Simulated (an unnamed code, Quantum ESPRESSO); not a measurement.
# Mg(0001), 4 layers against a metal electrode, part 4 of 5

Wanted: the capacitance of Mg(0001), 4 layers by the effective screening medium.

Quantum ESPRESSO 7.5; plane-wave DFT, PBE, GBRV ultrasoft pseudopotentials; geometry by the unnamed code with PAW datasets.

So far. Step 8 (Ground state: charge 0.0535 e): The electrode's potential over the Fermi level goes from 6.020 to 8.332 eV, the far face's from 3.779 to 3.778 eV. Step 8 (Ground state: charge 0.0535 e): Gauss's law asks for a slope of 180.95 q/A = 1.085 eV/Å in the gap; the run gives 1.083.

## (10) Self-consistent run: constant Fermi level -5.0 eV

GC-SCF turns the question round: the Fermi level is set (gcscf_mu, against the electrode) and the charge is found.

mu0.in

```
&control
  prefix = 'mu0'
  outdir = './out'
  pseudo_dir = './pseudo'
  calculation = 'scf'
  tprnfor = .true.
/
&system
  ibrav = 0
  nat = 4
  ntyp = 1
  ecutwfc = 40
  ecutrho = 200
  occupations = 'smearing'
  smearing = 'mv'
  degauss = 0.02
  assume_isolated = 'esm'
  esm_bc = 'bc3'
  lgcscf = .true.
  gcscf_mu = -5.0
/
&electrons
  conv_thr = 1e-07
  mixing_beta = 0.1
  electron_maxstep = 120
  mixing_mode = 'TF'
  diagonalization = 'rmm-davidson'
  diago_rmm_conv = .false.
  diago_full_acc = .true.
/
ATOMIC_SPECIES
  Mg  24.3050  mg_pbe_v1.4.uspp.F.UPF
CELL_PARAMETERS angstrom
  3.20999999997226 0.00000000000000 0.00000000000000
  1.60499999998613 2.77994154612402 0.00000000000000
  0.00000000000000 0.00000000000000 22.81956000000000
ATOMIC_POSITIONS crystal
  Mg  0.666666666667 0.666666666667 -0.106588784706
  Mg  0.000000000000 0.000000000000 0.007634276594
  Mg  0.666666666667 0.666666666667 0.122238692626
  Mg  0.000000000000 0.000000000000 0.238054947945
K_POINTS automatic
  12 12 1 0 0 0
```

Launch:

```bash
$ OMP_NUM_THREADS=1 mpirun -n 8 pw.x -nk 8 -in mu0.in > mu0.out
```

The log of the run:

```text
[banner, memory and clock lines left out]
Program PWSCF v.7.5 starts
[citation notice left out]

[...]
Message from routine iosys:
[...]
Message from routine setup:
[...]
bravais-lattice index     =            0
     lattice parameter (alat)  =       6.0660  a.u.
     unit-cell volume          =    1374.1830 (a.u.)^3
     number of atoms/cell      =            4
     number of atomic types    =            1
     number of electrons       =        40.00
     number of Kohn-Sham states=           24
     kinetic-energy cutoff     =      40.0000  Ry
     charge density cutoff     =     200.0000  Ry
     scf convergence threshold =      1.0E-07
     mixing beta               =       0.1000
     number of iterations used =            8  TF        mixing
     Exchange-correlation=  SLA  PW   PBX  PBC
                           (   1   4   3   4   0   0   0)

     Effective Screening Medium Method
     Boundary Conditions: Vacuum-Slab-Metal
     total charge in unit cell        =   0.0000
     grid points for fit at edges     =        4

     >>>>> Grand-Canonical SCF is activated <<<<<
     Initial Total Charge  =     0.000000 e
     Target Fermi Energy   =    -5.000000 eV
     Thr. of Fermi Energy  =     0.010000 eV
     Wave-shift of Kerker  =     0.400000 bohr^-1
     Wave-shift of Hartree =     1.500000 bohr^-1
     Mixing Rate of Fermi  =     0.050000

[...]
PseudoPot. # 1 for Mg read from file:
     ./pseudo/mg_pbe_v1.4.uspp.F.UPF
     Pseudo is Ultrasoft, Zval = 10.0
     Generated by new atomic code, or converted to UPF format
     Using radial grid of  821 points,  7 beta functions with:
                l(1) =   0
                l(2) =   0
                l(3) =   0
                l(4) =   1
                l(5) =   1
                l(6) =   2
                l(7) =   2
     Q(r) pseudized with  8 coefficients,  rinner =    1.200   1.200   1.200
                                                       1.200   1.200

     atomic species   valence    mass     pseudopotential
     Mg               10.00    24.30500     Mg( 1.00)

      6 Sym. Ops. (no inversion) found

[...]
number of k points=    19  Marzari-Vanderbilt smearing, width (Ry)=  0.0200
[...]
Dense  grid:    65781 G-vectors     FFT dimensions: (  27,  27, 200)

     Smooth grid:    46985 G-vectors     FFT dimensions: (  25,  25, 180)

     Initial potential from superposition of free atoms

     starting charge      38.7991, renormalised to      40.0000

     negative rho (up, down):  5.616E-04 0.000E+00
     Starting wfcs are   20 randomized atomic wfcs +    4 random wfcs

     Self-consistent Calculation

     iteration #  1     ecut=    40.00 Ry     beta= 0.10
     Davidson diagonalization with overlap
     ethr =  1.00E-05,  avg # of iterations = 80.1

     negative rho (up, down):  5.285E-04 0.000E+00

     total energy              =    -501.54036927 Ry
     estimated scf accuracy    <       0.35003780 Ry

     total charge of GC-SCF    =       0.00268723 e
     the Fermi energy          =      -3.09774066 eV
                        (error :       1.90225934 eV)

     iteration #  2     ecut=    40.00 Ry     beta= 0.10
[...]
negative rho (up, down):  7.414E-04 0.000E+00

[...]
total energy              =    -501.17980004 Ry
     estimated scf accuracy    <       0.27443132 Ry

     total charge of GC-SCF    =       0.01842126 e
     the Fermi energy          =      -3.53685001 eV
                        (error :       1.46314999 eV)

     iteration #  3     ecut=    40.00 Ry     beta= 0.10
     RMM-DIIS diagonalization
[...]
negative rho (up, down):  7.335E-04 0.000E+00

[...]
total energy              =    -501.26320525 Ry
     estimated scf accuracy    <       0.02271698 Ry

     total charge of GC-SCF    =       0.01596183 e
     the Fermi energy          =      -5.59000053 eV
                        (error :       0.59000053 eV)

     iteration #  4     ecut=    40.00 Ry     beta= 0.10
     RMM-DIIS diagonalization
[...]
negative rho (up, down):  1.519E-03 0.000E+00

[...]
total energy              =    -501.26116435 Ry
     estimated scf accuracy    <       0.01726056 Ry

     total charge of GC-SCF    =       0.02098941 e
     the Fermi energy          =      -4.95120656 eV
                        (error :       0.04879344 eV)

     iteration #  5     ecut=    40.00 Ry     beta= 0.10
[...]
negative rho (up, down):  1.255E-03 0.000E+00

[...]
total energy              =    -501.24476631 Ry
     estimated scf accuracy    <       0.04050151 Ry

     total charge of GC-SCF    =       0.01647939 e
     the Fermi energy          =      -5.48871685 eV
                        (error :       0.48871685 eV)

     iteration #  6     ecut=    40.00 Ry     beta= 0.10
     RMM-DIIS diagonalization
[...]
negative rho (up, down):  1.225E-03 0.000E+00

[...]
total energy              =    -501.24922939 Ry
     estimated scf accuracy    <       0.00257304 Ry

     total charge of GC-SCF    =       0.01600223 e
     the Fermi energy          =      -5.00039156 eV
                        (error :       0.00039156 eV)

[...]
iteration # 14     ecut=    40.00 Ry     beta= 0.10
     RMM-DIIS diagonalization
     c_bands:  1 eigenvalues not converged
     c_bands:  1 eigenvalues not converged
     c_bands:  1 eigenvalues not converged
[...]
negative rho (up, down):  8.409E-04 0.000E+00

[...]
total energy              =    -501.24939773 Ry
     estimated scf accuracy    <       0.00000072 Ry

     total charge of GC-SCF    =       0.01501423 e
     the Fermi energy          =      -5.00270193 eV
                        (error :       0.00270193 eV)

     iteration # 15     ecut=    40.00 Ry     beta= 0.10
[...]
negative rho (up, down):  6.711E-04 0.000E+00

[...]
total energy              =    -501.24945839 Ry
     estimated scf accuracy    <       0.00000021 Ry

     total charge of GC-SCF    =       0.01492793 e
     the Fermi energy          =      -4.99961689 eV
                        (error :       0.00038311 eV)

     iteration # 16     ecut=    40.00 Ry     beta= 0.10
     RMM-DIIS diagonalization
     c_bands:  1 eigenvalues not converged
     c_bands:  1 eigenvalues not converged
     c_bands:  1 eigenvalues not converged
[...]
negative rho (up, down):  6.508E-04 0.000E+00

[...]
total energy              =    -501.24947096 Ry
     estimated scf accuracy    <       0.00000057 Ry

     total charge of GC-SCF    =       0.01494307 e
     the Fermi energy          =      -4.99889352 eV
                        (error :       0.00110648 eV)

     iteration # 17     ecut=    40.00 Ry     beta= 0.10
     RMM-DIIS diagonalization
     c_bands:  1 eigenvalues not converged
     c_bands:  1 eigenvalues not converged
     c_bands:  1 eigenvalues not converged
[...]
negative rho (up, down):  3.467E-05 0.000E+00

[...]
End of self-consistent calculation

          k = 0.0000 0.0000 0.0000 (  5775 PWs)   bands (ev):

   -81.2351 -81.2160 -80.9698 -80.9552 -48.0251 -48.0055 -47.9804 -47.9804
   -47.9619 -47.9619 -47.7491 -47.7284 -47.7249 -47.7249 -47.7102 -47.7102
   -11.5460 -10.7735  -9.4984  -7.7478  -5.9774  -3.7730  -2.1336  -1.2072

          k = 0.0000 0.0962 0.0000 (  5833 PWs)   bands (ev):

   -81.2350 -81.2159 -80.9697 -80.9550 -48.0249 -48.0053 -47.9819 -47.9808
   -47.9634 -47.9623 -47.7488 -47.7288 -47.7260 -47.7253 -47.7117 -47.7106
   -11.4104 -10.6388  -9.3648  -7.6148  -5.8512  -3.6458  -2.0038  -1.0767

[...]
the Fermi energy is    -5.0020 ev

!    total energy              =    -501.24959906 Ry
     estimated scf accuracy    <       0.00000006 Ry

!    total charge of GC-SCF    =       0.01468333 e
     smearing contrib. (-TS)   =      -0.00105724 Ry
     internal energy E=F+TS    =    -501.24854182 Ry

     The total energy is F=E-TS. E is the sum of the following terms:
     one-electron contribution =  -20008.19150668 Ry
     hartree contribution      =    9979.64716087 Ry
     xc contribution           =     -67.38926636 Ry
     ewald contribution        =    9594.69046637 Ry
     pot.stat. contrib. (-muN) =      -0.00539603 Ry

     convergence has been achieved in  17 iterations

     Forces acting on atoms (cartesian axes, Ry/au):

     atom    1 type  1   force =     0.00000000    0.00000000   -0.00051653
     atom    2 type  1   force =     0.00000000    0.00000000    0.00214057
     atom    3 type  1   force =     0.00000000    0.00000000   -0.00030954
     atom    4 type  1   force =     0.00000000    0.00000000    0.00047325

     Total force =     0.002273     Total SCF correction =     0.003550
     SCF correction compared to forces is large: reduce conv_thr to get better values

[...]
```

Read from the output:

| Property | Result |
| --- | --- |
| Fermi energy | -5.002 eV |
| vacuum line at the lower end of the cell, over the Fermi level | 3.830 eV |
| slope of the potential above | 0.2976 eV/Å |
| vacuum line at the upper end of the cell, over the Fermi level | 5.002 eV |
| charge found by GC-SCF | 0.01468 e |

The potential energy, planar mean oscillates, so the rows of the table below give means over windows of 1 Å about each position, cut where the curve ends. Its maxima inside the range that stand out by 2 % of the span (Å: eV): -1.1: 0.994, 1.5: 1.04, 4.1: 1.09. Its minima: -2.4: -10.9, 0.2: -10.7, 2.7: -10.8, 5.5: -10.9.

Electrostatic potential energy of an electron; zero at the Fermi level. Table of potential energy, planar mean by z; means over each step:

| z (Å) | potential energy, planar mean (eV) |
| --- | --- |
| -11 | 3.83 |
| -10 | 3.83 |
| -9 | 3.83 |
| -8 | 3.83 |
| -7 | 3.83 |
| -6 | 3.81 |
| -5 | 3.67 |
| -4 | 2.50 |
| -3 | -4.41 |
| -2 | -5.84 |
| -1 | 0.157 |
| 0 | -7.89 |
| 1 | -1.70 |
| 2 | -2.01 |
| 3 | -7.70 |
| 4 | 0.301 |
| 5 | -5.86 |
| 6 | -4.46 |
| 7 | 2.51 |
| 8 | 3.86 |
| 9 | 4.27 |
| 10 | 4.58 |
| 11 | 4.85 |

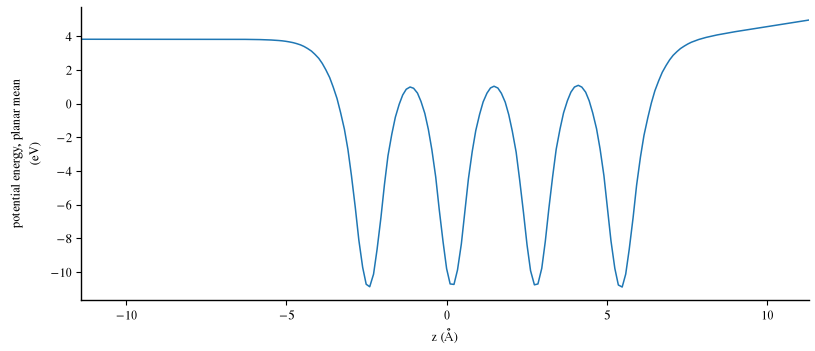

Potential energy, planar mean against z.

Gauss's law asks for a slope of 180.95 q/A = 0.298 eV/Å in the gap; the run gives 0.298.

## (11) Ground state: constant Fermi level -3.0 eV

mu1.in is the input of step 10 with these lines changed:

```diff
@@ -1,3 +1,3 @@
 &control
-  prefix = 'mu0'
+  prefix = 'mu1'
   outdir = './out'
@@ -19,3 +19,3 @@
   lgcscf = .true.
-  gcscf_mu = -5.0
+  gcscf_mu = -3.0
 /
```

Launch:

```bash
$ OMP_NUM_THREADS=1 mpirun -n 8 pw.x -nk 8 -in mu1.in > mu1.out
```

The log of the run:

```text
[banner, memory and clock lines left out]
Program PWSCF v.7.5 starts
[...]
Message from routine iosys:
[...]
Message from routine setup:
[...]
number of electrons       =        40.00
     number of Kohn-Sham states=           24
     kinetic-energy cutoff     =      40.0000  Ry
     charge density cutoff     =     200.0000  Ry
[...]
number of k points=    19  Marzari-Vanderbilt smearing, width (Ry)=  0.0200
[...]
Dense  grid:    65781 G-vectors     FFT dimensions: (  27,  27, 200)
[...]
negative rho (up, down):  5.616E-04 0.000E+00
     Starting wfcs are   20 randomized atomic wfcs +    4 random wfcs
[...]
negative rho (up, down):  5.343E-04 0.000E+00
[...]
estimated scf accuracy    <       0.34905718 Ry
[...]
the Fermi energy          =      -2.99774066 eV
[...]
negative rho (up, down):  9.435E-04 0.000E+00
[...]
estimated scf accuracy    <       0.27600591 Ry
[...]
the Fermi energy          =      -3.01400652 eV
[...]
negative rho (up, down):  8.301E-04 0.000E+00
[...]
estimated scf accuracy    <       0.02394114 Ry
[...]
the Fermi energy          =      -3.13121286 eV
[...]
negative rho (up, down):  1.948E-03 0.000E+00
[...]
estimated scf accuracy    <       0.41026858 Ry
[...]
the Fermi energy          =      -3.09960839 eV
[...]
negative rho (up, down):  1.841E-03 0.000E+00
[...]
estimated scf accuracy    <       0.00745070 Ry
[...]
the Fermi energy          =      -3.17441601 eV
[...]
negative rho (up, down):  2.075E-03 0.000E+00
[...]
estimated scf accuracy    <       0.02960421 Ry
[...]
the Fermi energy          =      -3.03335525 eV
[...]
negative rho (up, down):  2.130E-03 0.000E+00
[...]
estimated scf accuracy    <       0.00597075 Ry
[...]
the Fermi energy          =      -3.01187579 eV
[...]
negative rho (up, down):  2.352E-03 0.000E+00
[...]
estimated scf accuracy    <       0.00578176 Ry
[...]
the Fermi energy          =      -3.02323999 eV
[...]
negative rho (up, down):  2.382E-03 0.000E+00
[...]
estimated scf accuracy    <       0.00056259 Ry
[...]
the Fermi energy          =      -3.02986368 eV
[...]
negative rho (up, down):  2.246E-03 0.000E+00
[...]
estimated scf accuracy    <       0.00000676 Ry
[...]
the Fermi energy          =      -3.05654138 eV
[...]
negative rho (up, down):  2.147E-03 0.000E+00
[...]
estimated scf accuracy    <       0.00007109 Ry
[...]
the Fermi energy          =      -3.06504203 eV
[...]
negative rho (up, down):  2.089E-03 0.000E+00
[...]
estimated scf accuracy    <       0.00002378 Ry
[...]
the Fermi energy          =      -3.04107860 eV
[...]
negative rho (up, down):  2.010E-03 0.000E+00
[...]
estimated scf accuracy    <       0.00000449 Ry
[...]
the Fermi energy          =      -3.01235891 eV
[...]
negative rho (up, down):  1.782E-03 0.000E+00
[...]
estimated scf accuracy    <       0.00000835 Ry
[...]
the Fermi energy          =      -3.01811379 eV
[...]
negative rho (up, down):  1.724E-03 0.000E+00
[...]
estimated scf accuracy    <       0.00000255 Ry
[...]
the Fermi energy          =      -3.02595674 eV
[...]
negative rho (up, down):  1.643E-03 0.000E+00
[...]
estimated scf accuracy    <       0.00000137 Ry
[...]
the Fermi energy          =      -3.02411814 eV
[...]
negative rho (up, down):  1.356E-03 0.000E+00
[...]
estimated scf accuracy    <       0.00000112 Ry
[...]
the Fermi energy          =      -3.02058323 eV
[...]
negative rho (up, down):  1.218E-03 0.000E+00
[...]
estimated scf accuracy    <       0.00000022 Ry
[...]
the Fermi energy          =      -3.01747419 eV
[...]
negative rho (up, down):  1.100E-03 0.000E+00
[...]
estimated scf accuracy    <       0.00000012 Ry
[...]
the Fermi energy          =      -3.00999829 eV
[...]
negative rho (up, down):  2.786E-05 0.000E+00
[...]
the Fermi energy is    -3.0072 ev
!    total energy              =    -501.24944356 Ry
     estimated scf accuracy    <       0.00000008 Ry
!    total charge of GC-SCF    =      -0.00975643 e
     smearing contrib. (-TS)   =      -0.00099006 Ry
     internal energy E=F+TS    =    -501.24845350 Ry
[...]
one-electron contribution =  -20014.09860251 Ry
     hartree contribution      =    9985.55472423 Ry
     xc contribution           =     -67.39719285 Ry
     ewald contribution        =    9594.69046637 Ry
[...]
convergence has been achieved in  20 iterations
[...]
Total force =     0.002422     Total SCF correction =     0.002520
[...]
```

Read from the output:

* Fermi energy: -3.007 eV
* vacuum line at the lower end of the cell, over the Fermi level: 3.839 eV
* slope of the potential above: -0.1968 eV/Å
* vacuum line at the upper end of the cell, over the Fermi level: 3.008 eV
* charge found by GC-SCF: -0.009756 e

Gauss's law asks for a slope of 180.95 q/A = -0.198 eV/Å in the gap; the run gives -0.197.

(Part 4 of 5 ends here.)

[Logs are printed without paths, hosts, clocks, repeated set-up lines and the standing remarks that a program may print on its own settings, such as how far it seeks lower states.]

[Hosts, paths, dates, database ids (printed as entryN), source tags and the programs' standing remarks are cut or masked in the printed files.]

[Maps of the electrostatic potential energy from the unnamed code leave out the sawtooth potential of an applied field or a dipole correction, so their vacuum need not be flat; planar profiles and work functions include it.]
